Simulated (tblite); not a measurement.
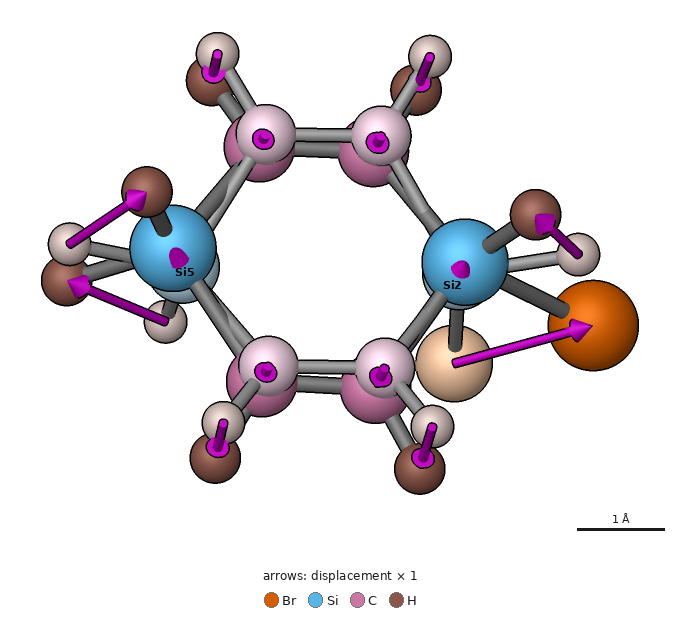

A relaxation of C$_{4}$H$_{7}$BrSi$_{2}$. The starting structure is drawn faded, the final one solid; purple arrows show the displacements, at their true length. The two geometries are superimposed by the best rigid fit.

The picture is a ball-and-stick view, seen at a tilt.

Level of theory: tblite 0.8.0, GFN2-xTB geometry optimisation, gas phase. 

Question: Describe the change and its energy.

Answer: After 104 geometry steps the energy has fallen by 4.42 kcal/mol. The atom that moves furthest after the best rigid fit is the Br atom (1.85 Å). By element the largest moves are Br 1.85 Å, H 1.62 Å, Si 0.50 Å, C 0.45 Å. Near-neighbour distances that change, for instance: Si–Si 3.214 → 3.413 Å, C–Si 1.835 → 1.884 Å, Br–Si 2.266 → 2.240 Å, C–C 1.356 → 1.331 Å. Among the angles between lasting bonds that change: Br–Si–H 111.5° → 104.4°, C–C–Si 119.1° → 124.7°, C–Si–H 112.8° → 109.1°. Among other motions, torsion angles change about C–Si by about 55°, C–Si by about 55°, C–Si by about 50°.

Cost: the GFN2-xTB geometry optimisation behind this (14 atoms in its input) took 0.92 s on one thread of Arm Neoverse V1, with a peak memory of 0.18 GiB. The host was shared with other jobs, which can slow a run.
